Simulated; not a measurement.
# AlPt2: one candidate of a structure search

Aim: relax a trial structure of AlPt2 and see where it ends.

Computed with an electronic-structure code (DFT PBE, scalar-relativistic, plane waves, PAW, unless a step's input says otherwise).

## 1. The structure to begin with

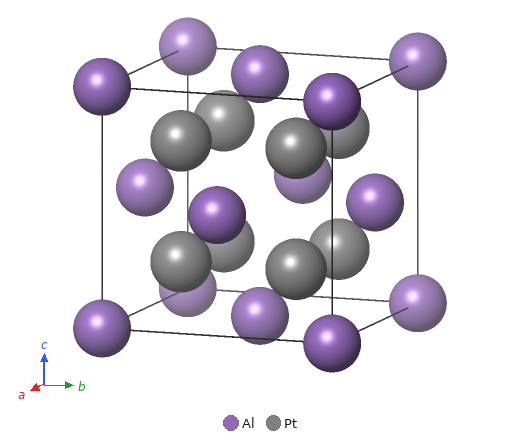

Start, viewed slightly off an axis; aluminium purple, platinum grey. Atoms on the faces are drawn again on the opposite ones. The cell drawn here is the conventional one.

Coordinates:

```
CELL_PARAMETERS angstrom
0.00000 3.02428 3.02428
3.02428 0.00000 3.02428
3.02428 3.02428 0.00000
ATOMIC_POSITIONS crystal
Al 0.00000 0.00000 0.00000
Pt 0.25000 0.25000 0.25000
Pt 0.75000 0.75000 0.75000
```

A structure generator made this guess: random cell by space group and Wyckoff sites (Fm-3m, No. 225). Lengths come from tabulated atomic sizes and are only a guess.

## 2. A first look at the guess

input.yaml

```yaml
crystal:
  lattice:
    - [0.0, 3.02427507, 3.02427507]
    - [3.02427507, 0.0, 3.02427507]
    - [3.02427507, 3.02427507, 0.0]
  atoms:
    - { symbol: Al, position: [0.0, 0.0, 0.0] }
    - { symbol: Pt, position: [0.25, 0.25, 0.25] }
    - { symbol: Pt, position: [0.75, 0.75, 0.75] }
basis:
  ecutwfc: 420
kpoints:
  mp_grid: { grid: [6, 6, 6] }
hamiltonian:
  xc: pbe
scf:
  occupations: { method: gaussian, width: 0.1 }
  lower_state_search: "off"
output:
  forces: true
  stress: true
  eigenvalues: true
```

Run with:

```
$ dft run input.yaml --threads 1 --pin off --max-ram 2560MiB --backend cpu --events-out ev --progress --plain --runs-dir out
```

Standard output (excerpt; [...] marks lines left out):

```text
Warning: RAYON_NUM_THREADS=1 ignored (pool sized by the plan → 1); use --threads N
[...]
Pseudopotentials: kind: paw
Pseudopotential: Al, paw, valence charge 3, recommended cutoff 420 eV (normal), Al.paw
Pseudopotential: Pt, paw, valence charge 18, recommended cutoff 420 eV (normal), Pt.paw
Functional definition: PBE
[...]
Crystal: 3 atoms, lattice volume = 55.321 Å³
Basis set: ecut = 420 eV, 1067 PW (Γ), exchange–correlation on 60×60×60 points (8 copies of the dense FFT grid, shifted against one another)
Bands: 24, of which v1, the nominal top of the filled ones, is band 20 counted from 1 (19 counted from 0)
Symmetry: 48 space group operations
Space group: Fm-3m (ITA 225), of the structure as read, at distance tolerance 3.8e-5 Å
k-points: 16 of 216
[...]
SCF iter   1: F=—  HF=-25585.620892 eV  |F-HF|=—  |Δ(HF+E_count)|=         —  Δρ=3.65e-3  dr2=6.38e-3  ethr=1.77e-3  ⟨swp⟩=5.3  Hψ=1567  notcnv=0
[...]
SCF iter   6: F=-25585.620932 eV  HF=-25585.620932 eV  |F-HF|=9.46e-11  |Δ(HF+E_count)|=   2.89e-9  Δρ=6.69e-7  dr2=1.88e-10  ethr=4.95e-11  ⟨swp⟩=3.6  Hψ=1459  notcnv=0
[...]
SCF converged after 6 iterations
Free energy (F): -25585.620932 eV
[...]
E sigma→0 (E₀):  -25585.618413 eV
Entropy (-TS):   -0.005038 eV (-1.679 meV/atom)
Fermi energy:    13.572785 eV
[...]
--- Forces (eV/Å), atoms counted from 1 ---
  atom   1  Al    -0.00000000    -0.00000000     0.00000000
  atom   2  Pt     0.00000000    -0.00000000    -0.00000000
  atom   3  Pt    -0.00000000     0.00000000     0.00000000
[...]
--- Stress (GPa, compression-positive) ---
      -14.808931      -0.000000       0.000000
        0.000000     -14.808931       0.000000
        0.000000       0.000000     -14.808931
  P = ⅓ Tr σ = -14.8089 GPa (-148.089 kbar)
--- Band table (eV; the first three rows and the last of 16) ---
  k-point 0: bands = ["-84.1879", "-84.1790", "-38.4436", "-38.4436", "-38.4436", "-38.3666", "-38.3666", "-38.3666", "4.8826", "9.2185", "9.2185", "9.2185", "9.4112", "9.4112", "12.5130", "12.5130", "12.5130", "13.6646", "13.6646", "18.5482", "18.5482", "18.5482", "19.4644", "20.7454"]
[...]
```

Run time: 0.98 s. Hardware: 1 thread of Arm Neoverse V2, shared host; peak memory 0.29 GiB.

The probe gives pressure -14.8 GPa, largest force 0.00 eV/Å, gap on this mesh none (metal). A guess like this is first relaxed loosely on the coarse mesh.

## 3. Rough relaxation on the coarse mesh

Edit input.yaml of step 2 so:

```diff
@@ -22 +22,6 @@
   eigenvalues: true
+relax:
+  adjacent_minimum: "off"
+  f_tol: 0.04
+  max_steps: 70
+  cell: { stress_tol: 0.4 }
```

Run with:

```
$ dft run input.yaml --threads 1 --pin off --max-ram 2560MiB --backend cpu --events-out ev --progress --plain --runs-dir out
```

Standard output:

```text
Warning: RAYON_NUM_THREADS=1 ignored (pool sized by the plan → 1); use --threads N
Engine: dft, aarch64-unknown-linux-gnu
[... 4 set-up lines as earlier in the session ...]
  parameter kappa = 0.804
  parameter beta = 0.06672455060314922
  exchange = pbe_x(kappa = kappa, mu = beta*pi^2/3)
  correlation = pbe_c(beta = beta)
Crystal: 3 atoms, lattice volume = 55.321 Å³
Basis set: ecut = 420 eV, 1067 PW (Γ), exchange–correlation on 60×60×60 points (8 copies of the dense FFT grid, shifted against one another)
Bands: 24, of which v1, the nominal top of the filled ones, is band 20 counted from 1 (19 counted from 0)
[... 2 set-up lines as earlier in the session ...]
k-points: 16 of 216
Non-local potential: Al, projectors of the file, l = 0: 2, l = 1: 2, l = 2: 1
Non-local potential: Pt, projectors of the file, l = 0: 3, l = 1: 2, l = 2: 2, l = 3: 1
PAW form: soft (Blöchl's): semilocal exchange-correlation on the pseudo side does not see the compensation charge
PAW one-centre angular grid: Al, 110 points (default); XC on 64 Gauss nodes
PAW one-centre angular grid: Pt, 590 points (default); XC on 64 Gauss nodes
Initial density: superposition of atomic densities (neutral atoms: chi_scale 0, normalization atom), corrected by the library's trained network
Initial wavefunctions: pseudopotential atomic-orbital guess
Functional: x = pbe(κ = 0.804, μ = 0.2195149727645171), c = pbe(β = 0.06672455060314922)
SCF iter   1: F=—  HF=-25585.620892 eV  |F-HF|=—  |Δ(HF+E_count)|=         —  Δρ=3.65e-3  dr2=6.38e-3  ethr=1.77e-3  ⟨swp⟩=5.3  Hψ=1567  notcnv=0
preconditioner: auto → LDOS  [insulator: Δε(μ)=0.199 eV  Ē_g=7.386 eV  σ=0.100 eV  W_gap=0.67  n_scr=14 (ndim 8)  ℏωp=23.9 eV  f_vac=0.016  D(μ)=1.01/eV (n_scr^D=8)  ε∞_Penn≈11.5  β→1.0]
SCF iter   2: F=—  HF=-25585.622498 eV  |F-HF|=—  |Δ(HF+E_count)|=   1.61e-3  Δρ=3.24e-3  dr2=7.04e-3  ethr=1.64e-5  ⟨swp⟩=2.4  Hψ=765  notcnv=0
SCF iter   3: F=—  HF=-25585.620961 eV  |F-HF|=—  |Δ(HF+E_count)|=   1.54e-3  Δρ=6.41e-4  dr2=2.66e-4  ethr=1.64e-5  ⟨swp⟩=2.0  Hψ=544  notcnv=0
SCF iter   4: F=—  HF=-25585.620895 eV  |F-HF|=—  |Δ(HF+E_count)|=   6.62e-5  Δρ=5.20e-5  dr2=1.93e-6  ethr=6.83e-7  ⟨swp⟩=2.7  Hψ=697  notcnv=0
SCF iter   5: F=—  HF=-25585.620932 eV  |F-HF|=—  |Δ(HF+E_count)|=   3.65e-5  Δρ=6.01e-6  dr2=1.93e-8  ethr=4.95e-9  ⟨swp⟩=2.0  Hψ=532  notcnv=0
SCF iter   6: F=-25585.620932 eV  HF=-25585.620932 eV  |F-HF|=9.46e-11  |Δ(HF+E_count)|=   2.89e-9  Δρ=6.69e-7  dr2=1.88e-10  ethr=4.95e-11  ⟨swp⟩=3.6  Hψ=1459  notcnv=0
SCF 1 converged in 6 iterations: F = -25585.620932 eV  dr2 = 1.88e-10
relax step   1: F+E_penalty+E_count = -25585.62093176 eV  Δ(F+E_penalty+E_count) = +0.000e0 eV  max|allowed force component| = 7.324e-18 eV/Å  Δτ_max = 0.0000 Å  P = -14.809 GPa  Ω = 55.321 Å³  (6 SCF iters, dr2 threshold 1.00e-7 eV, accepted)
Crystal: 3 atoms, lattice volume = 47.619 Å³
Basis set: ecut = 420 eV, 941 PW (Γ), exchange–correlation on 60×60×60 points (8 copies of the dense FFT grid, shifted against one another)
Initial density: handed on by an earlier stage of this run
Initial wavefunctions: those handed on with the density
iter 1 solved again at ethr=5.50e-4 eV; its pass at ethr=3.10e-3 eV (dr2=2.15e-1 eV) is discarded
SCF iter   1: F=—  HF=-25585.966617 eV  |F-HF|=—  |Δ(HF+E_count)|=         —  Δρ=1.90e-2  dr2=2.15e-1  ethr=5.50e-4  ⟨swp⟩=1.0  Hψ=2233  notcnv=0
preconditioner: auto → none  [insulator: Δε(μ)=0.456 eV  Ē_g=8.581 eV  σ=0.100 eV  W_gap=0.58  n_scr=14 (ndim 8)  ℏωp=25.8 eV  f_vac=0.002  D(μ)=1.13/eV (n_scr^D=8)  ε∞_Penn≈10.0]
SCF iter   2: F=—  HF=-25585.910644 eV  |F-HF|=—  |Δ(HF+E_count)|=   5.60e-2  Δρ=6.32e-3  dr2=1.59e-2  ethr=5.50e-4  ⟨swp⟩=2.1  Hψ=593  notcnv=0
SCF iter   3: F=—  HF=-25585.905741 eV  |F-HF|=—  |Δ(HF+E_count)|=   4.90e-3  Δρ=1.38e-3  dr2=6.54e-4  ethr=4.08e-5  ⟨swp⟩=1.7  Hψ=514  notcnv=0
SCF iter   4: F=—  HF=-25585.905614 eV  |F-HF|=—  |Δ(HF+E_count)|=   1.28e-4  Δρ=2.02e-4  dr2=7.29e-6  ethr=1.68e-6  ⟨swp⟩=2.1  Hψ=566  notcnv=0
SCF iter   5: F=—  HF=-25585.905612 eV  |F-HF|=—  |Δ(HF+E_count)|=   1.42e-6  Δρ=3.38e-5  dr2=1.50e-7  ethr=1.87e-8  ⟨swp⟩=2.4  Hψ=677  notcnv=0
SCF iter   6: F=-25585.905612 eV  HF=-25585.905612 eV  |F-HF|=4.39e-9  |Δ(HF+E_count)|=   6.42e-8  Δρ=5.10e-6  dr2=6.74e-9  ethr=3.84e-10  ⟨swp⟩=3.2  Hψ=1558  notcnv=0
SCF 2 converged in 6 iterations: F = -25585.905612 eV  dr2 = 6.74e-9
relax step   2: F+E_penalty+E_count = -25585.90561225 eV  Δ(F+E_penalty+E_count) = -2.847e-1 eV  max|allowed force component| = 7.209e-17 eV/Å  Δτ_max = 0.0000 Å  P = +6.450 GPa  Ω = 47.619 Å³  energy of the carried Pulay correction = +2.649e-3 eV  (6 SCF iters, dr2 threshold 3.00e-7 eV, accepted)
Crystal: 3 atoms, lattice volume = 49.719 Å³
iter 1 solved again at ethr=4.51e-5 eV; its pass at ethr=3.10e-3 eV (dr2=1.76e-2 eV) is discarded
SCF iter   1: F=—  HF=-25585.940089 eV  |F-HF|=—  |Δ(HF+E_count)|=         —  Δρ=5.26e-3  dr2=1.78e-2  ethr=4.51e-5  ⟨swp⟩=1.0  Hψ=1889  notcnv=0
preconditioner: auto → none  [insulator: Δε(μ)=0.211 eV  Ē_g=8.273 eV  σ=0.100 eV  W_gap=0.62  n_scr=14 (ndim 8)  ℏωp=25.3 eV  f_vac=0.008  D(μ)=0.76/eV (n_scr^D=0)  ε∞_Penn≈10.3]
SCF iter   2: F=—  HF=-25585.935588 eV  |F-HF|=—  |Δ(HF+E_count)|=   4.50e-3  Δρ=1.84e-3  dr2=1.59e-3  ethr=4.51e-5  ⟨swp⟩=2.2  Hψ=526  notcnv=0
SCF iter   3: F=—  HF=-25585.935132 eV  |F-HF|=—  |Δ(HF+E_count)|=   4.56e-4  Δρ=3.46e-4  dr2=4.82e-5  ethr=4.07e-6  ⟨swp⟩=2.1  Hψ=516  notcnv=0
SCF iter   4: F=—  HF=-25585.935130 eV  |F-HF|=—  |Δ(HF+E_count)|=   1.88e-6  Δρ=6.14e-5  dr2=6.48e-7  ethr=1.24e-7  ⟨swp⟩=2.2  Hψ=549  notcnv=0
iter 5 did not close the SCF: its close was put off for the readings that it lacked (scf_convergence_deferred on its scf_iter line)
SCF iter   5: F=-25585.935131 eV  HF=-25585.935131 eV  |F-HF|=5.78e-9  |Δ(HF+E_count)|=   4.20e-7  Δρ=1.11e-5  dr2=1.62e-8  ethr=1.66e-9  ⟨swp⟩=2.4  Hψ=703  notcnv=0
SCF iter   6: F=-25585.935131 eV  HF=-25585.935131 eV  |F-HF|=4.47e-10  |Δ(HF+E_count)|=   1.00e-8  Δρ=1.48e-6  dr2=5.33e-10  ethr=4.14e-11  ⟨swp⟩=1.5  Hψ=1144  notcnv=0
SCF 3 converged in 6 iterations: F = -25585.935131 eV  dr2 = 5.33e-10
relax step   3: F+E_penalty+E_count = -25585.93513078 eV  Δ(F+E_penalty+E_count) = -2.952e-2 eV  max|allowed force component| = 5.937e-17 eV/Å  Δτ_max = 0.0000 Å  P = -1.494 GPa  Ω = 49.719 Å³  energy of the carried Pulay correction = +1.889e-3 eV  (6 SCF iters, dr2 threshold 3.00e-7 eV, accepted)
Crystal: 3 atoms, lattice volume = 49.310 Å³
iter 1 solved again at ethr=1.30e-6 eV; its pass at ethr=3.10e-3 eV (dr2=5.08e-4 eV) is discarded
SCF iter   1: F=—  HF=-25585.937501 eV  |F-HF|=—  |Δ(HF+E_count)|=         —  Δρ=9.94e-4  dr2=6.30e-4  ethr=1.30e-6  ⟨swp⟩=2.0  Hψ=1879  notcnv=0
preconditioner: auto → none  [insulator: Δε(μ)=0.191 eV  Ē_g=8.313 eV  σ=0.100 eV  W_gap=0.57  n_scr=14 (ndim 8)  ℏωp=25.4 eV  f_vac=0.007  D(μ)=0.67/eV (n_scr^D=0)  ε∞_Penn≈10.3]
SCF iter   2: F=—  HF=-25585.937337 eV  |F-HF|=—  |Δ(HF+E_count)|=   1.65e-4  Δρ=3.38e-4  dr2=4.68e-5  ethr=1.30e-6  ⟨swp⟩=2.0  Hψ=508  notcnv=0
SCF iter   3: F=—  HF=-25585.937327 eV  |F-HF|=—  |Δ(HF+E_count)|=   9.20e-6  Δρ=7.20e-5  dr2=1.92e-6  ethr=1.20e-7  ⟨swp⟩=2.1  Hψ=521  notcnv=0
iter 4 did not close the SCF: its close was put off for the readings that it lacked (scf_convergence_deferred on its scf_iter line)
SCF iter   4: F=-25585.937327 eV  HF=-25585.937327 eV  |F-HF|=1.11e-8  |Δ(HF+E_count)|=   3.12e-7  Δρ=1.24e-5  dr2=2.47e-8  ethr=4.91e-9  ⟨swp⟩=2.1  Hψ=536  notcnv=0
iter 5 did not close the SCF: its close was put off for the readings that it lacked (scf_convergence_deferred on its scf_iter line)
SCF iter   5: F=-25585.937327 eV  HF=-25585.937327 eV  |F-HF|=2.62e-10  |Δ(HF+E_count)|=   1.51e-8  Δρ=2.10e-6  dr2=5.04e-10  ethr=6.34e-11  ⟨swp⟩=2.2  Hψ=645  notcnv=0
SCF iter   6: F=-25585.937327 eV  HF=-25585.937327 eV  |F-HF|=1.82e-11  |Δ(HF+E_count)|=  3.64e-10  Δρ=2.46e-7  dr2=1.51e-11  ethr=1.29e-12  ⟨swp⟩=1.0  Hψ=1130  notcnv=0
SCF 4 converged in 6 iterations: F = -25585.937327 eV  dr2 = 1.51e-11
relax step   4: F+E_penalty+E_count = -25585.93732712 eV  Δ(F+E_penalty+E_count) = -2.196e-3 eV  max|allowed force component| = 7.093e-17 eV/Å  Δτ_max = 0.0000 Å  P = -0.101 GPa  Ω = 49.310 Å³  energy of the carried Pulay correction = +2.034e-3 eV  (6 SCF iters, dr2 threshold 3.00e-7 eV, accepted)
Initial wavefunctions: pseudopotential atomic-orbital guess (no wavefunctions were taken with the density)
iter 1 solved again at ethr=1.02e-7 eV; its pass at ethr=3.10e-3 eV (dr2=3.98e-5 eV) is discarded
SCF iter   1: F=—  HF=-25585.935290 eV  |F-HF|=—  |Δ(HF+E_count)|=         —  Δρ=2.83e-4  dr2=6.37e-6  ethr=1.02e-7  ⟨swp⟩=3.9  Hψ=2639  notcnv=0
preconditioner: auto → none  [insulator: Δε(μ)=0.194 eV  Ē_g=8.317 eV  σ=0.100 eV  W_gap=0.57  n_scr=14 (ndim 8)  ℏωp=25.4 eV  f_vac=0.007  D(μ)=0.67/eV (n_scr^D=0)  ε∞_Penn≈10.3]
SCF iter   2: F=—  HF=-25585.935297 eV  |F-HF|=—  |Δ(HF+E_count)|=   6.89e-6  Δρ=1.31e-4  dr2=1.19e-6  ethr=1.63e-8  ⟨swp⟩=2.1  Hψ=692  notcnv=0
SCF iter   3: F=—  HF=-25585.935298 eV  |F-HF|=—  |Δ(HF+E_count)|=   6.04e-7  Δρ=1.69e-5  dr2=3.80e-8  ethr=3.06e-9  ⟨swp⟩=2.9  Hψ=611  notcnv=0
iter 4 did not close the SCF: its close was put off for the readings that it lacked (scf_convergence_deferred on its scf_iter line)
SCF iter   4: F=-25585.935298 eV  HF=-25585.935298 eV  |F-HF|=2.30e-9  |Δ(HF+E_count)|=   3.38e-8  Δρ=3.83e-6  dr2=1.78e-9  ethr=9.74e-11  ⟨swp⟩=2.8  Hψ=683  notcnv=0
iter 5 did not close the SCF: its close was put off for the readings that it lacked (scf_convergence_deferred on its scf_iter line)
SCF iter   5: F=-25585.935298 eV  HF=-25585.935298 eV  |F-HF|=7.28e-12  |Δ(HF+E_count)|=   2.71e-9  Δρ=1.13e-7  dr2=7.90e-12  ethr=4.56e-12  ⟨swp⟩=2.0  Hψ=541  notcnv=0
SCF iter   6: F=-25585.935298 eV  HF=-25585.935298 eV  |F-HF|=0.00e0  |Δ(HF+E_count)|=  1.09e-11  Δρ=3.74e-8  dr2=5.64e-13  ethr=1.00e-12  ⟨swp⟩=2.0  Hψ=1076  notcnv=0
SCF 5 converged in 6 iterations: F = -25585.935298 eV  dr2 = 5.64e-13
relax step   5: F+E_penalty+E_count = -25585.93529788 eV  Δ(F+E_penalty+E_count) = +2.029e-3 eV  max|allowed force component| = 6.862e-17 eV/Å  Δτ_max = 0.0000 Å  P = -0.103 GPa  Ω = 49.310 Å³  stress off target by 1.03e-1 GPa  SCF on the basis re-selected at this cell (its energy is not comparable with the rows above)  (6 SCF iters)
basis re-selected at this cell: Δ(F+E_penalty+E_count) = +2.029e-3 eV, ΔP = -0.002 GPa vs the last step (what re-selecting the basis moved, of the pressure what is left beyond the Pulay correction that the steps carried, after the strain that the cell walked since its last selection, with what the two solves' SCF thresholds leave and, on support functions, any second-order correction that the steps lacked; it is no measure of the basis error at this ecutwfc). This SCF's stress stands 1.03e-1 GPa from its target on what of the cell is left free (relax.cell.stress_tol is 4.00e-1 GPa) and its largest allowed force component is 6.86e-17 eV/Å (relax.f_tol is 4.00e-2 eV/Å): within both
SCF converged after 6 iterations
Free energy (F): -25585.935298 eV
Harris-Foulkes:  -25585.935298 eV  (|F-HF|=0.00e0)
Internal energy: -25585.931936 eV  (E = F + TS)
E sigma→0 (E₀):  -25585.933617 eV
Entropy (-TS):   -0.003362 eV (-1.121 meV/atom)
Fermi energy:    15.857158 eV
--- Per-component energies (eV) ---
  E_band       = -477.732969
  E_kinetic    = 1302.436781
  E_local      = -4115.537538  (includes V_loc(G=0)·N_el)
  E_nonlocal   = 408.947553
  E_hartree    = 1572.641325
  E_xc         = -565.064403
  E_vxc        = -636.830896  (∫ρ·V_xc dr)
  E_paw        = -19375.922208  (= ΣΔE_a)
  E_vpaw       = -582.031955  (= ΣTr[D̂ρ^β])
  E_aug_tail   = 0.000397  (compensation charges beyond the density's cutoff)
  E_ewald      = -4813.433843
  E_smearing   = -0.003362  (= −TS)
  E_closure    = 0.000000  (closes the sum)
  Σ components = -25585.935298   (vs F -25585.935298, Δ=0.00e0)
--- Forces (eV/Å), atoms counted from 1 ---
  atom   1  Al    -0.00000000     0.00000000     0.00000000
  atom   2  Pt    -0.00000000    -0.00000000    -0.00000000
  atom   3  Pt     0.00000000     0.00000000     0.00000000
  max |Σ_I F_I| component: 3.01e-17 eV/Å
--- Stress (GPa, compression-positive) ---
       -0.103066       0.000000      -0.000000
        0.000000      -0.103066       0.000000
        0.000000       0.000000      -0.103066
  P = ⅓ Tr σ = -0.1031 GPa (-1.031 kbar)
--- Band table (eV; the first three rows and the last of 16) ---
  k-point 0: bands = ["-82.1561", "-82.1399", "-36.4449", "-36.4449", "-36.4449", "-36.3241", "-36.3241", "-36.3241", "6.3503", "10.8214", "10.8214", "10.8214", "10.9853", "10.9853", "14.7308", "14.7308", "14.7308", "16.1227", "16.1227", "21.0804", "21.0804", "21.0804", "22.2950", "23.7868"]
  k-point 1: bands = ["-82.1550", "-82.1410", "-36.4374", "-36.4370", "-36.4370", "-36.3331", "-36.3324", "-36.3324", "6.7677", "10.8208", "10.9828", "10.9828", "11.2479", "11.2479", "14.4575", "14.4995", "14.4995", "15.4586", "15.4586", "18.4033", "21.5668", "21.5668", "22.5072", "23.7549"]
  k-point 2: bands = ["-82.1520", "-82.1439", "-36.4168", "-36.4152", "-36.4152", "-36.3569", "-36.3549", "-36.3549", "7.8956", "10.8210", "11.4631", "11.4631", "11.9402", "11.9402", "13.8346", "13.8346", "13.8402", "14.2419", "14.2419", "15.1860", "22.0566", "22.0566", "22.5143", "23.7057"]
  k-point 15: bands = ["-82.1493", "-82.1466", "-36.4704", "-36.4626", "-36.4224", "-36.3492", "-36.3093", "-36.3033", "9.4973", "10.0607", "11.0224", "11.9028", "11.9372", "12.9686", "13.4530", "13.8013", "13.8803", "14.3924", "14.5781", "15.8710", "17.0846", "17.0961", "22.2601", "25.1143"]
--- Relaxed structure (4 steps of the walk, 4 accepted, 1 SCFs on fresh bases) ---
  F+E_penalty+E_count = -25585.93529788 eV   max|allowed force component| = 6.862e-17 eV/Å   (the final SCF, on the basis selected at the relaxed cell)
  cell:  # Å, volume = 49.3096 Å³
    - [2.9521311715588822e-33, 2.910497080231611, 2.910497080231611]
    - [2.910497080231611, 4.394758378372445e-34, 2.910497080231611]
    - [2.910497080231611, 2.910497080231611, 5.3819867097459655e-34]
  atoms:
    - { symbol: Al, position: [6.149881346499696e-36, 1.4331296531056613e-35, 1.6238450746375623e-35] }
    - { symbol: Pt, position: [0.25, 0.25, 0.25] }
    - { symbol: Pt, position: [0.75, 0.75, 0.75] }
```

Run time: 5.1 s. Hardware: 1 thread of Arm Neoverse V2, shared host; peak memory 0.31 GiB.

The steps of the relaxation:

```csv
step,energy from step 1 (eV/cell),largest force component (eV/Å),pressure (GPa),volume (Å³)
1,0.0000,0.0000,-14.81,55.32
2,-0.2847,0.0000,6.45,47.62
3,-0.3142,0.0000,-1.49,49.72
4,-0.3164,0.0000,-0.10,49.31
5,-0.3144,0.0000,-0.10,49.31
```

Step 1 is the start. Step 5 repeats the geometry before it on a plane-wave basis chosen anew for that cell, so its energy need not be comparable with the rows above.

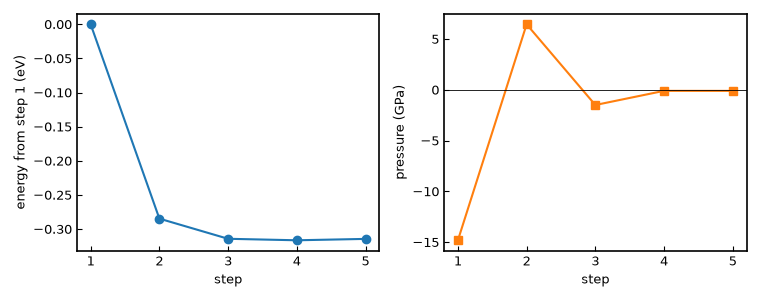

Energy and pressure along the relaxation.

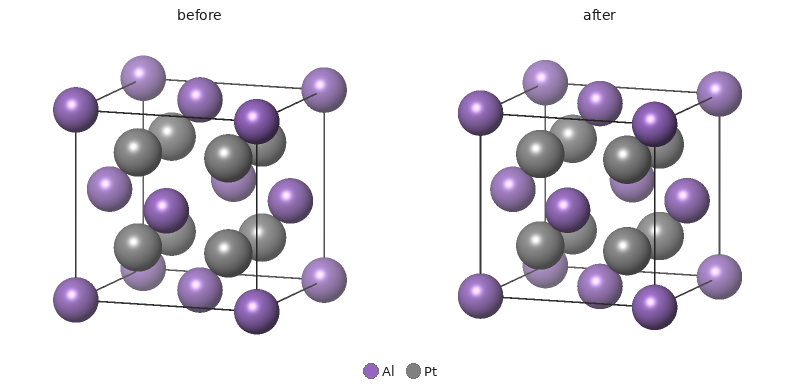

The structure before (left) and after (right) the relaxation, drawn at the same scale.

Lengths and angles in the start's conventional setting:

|  | before | after | change |
| --- | --- | --- | --- |
| a (Å) | 6.049 | 5.821 | -3.8 % |
| b (Å) | 6.049 | 5.821 | -3.8 % |
| c (Å) | 6.049 | 5.821 | -3.8 % |
| volume (Å³/atom) | 18.44 | 16.44 | -10.9 % |
| shortest distance (Å) | 2.619 | 2.521 | -3.8 % |
| space group (0.01 Å) | Fm-3m | Fm-3m | same |

Forces and stress were held to the start's 48 operations: a distortion of lower symmetry was not tested.

(Continued in part 2 of 2.)
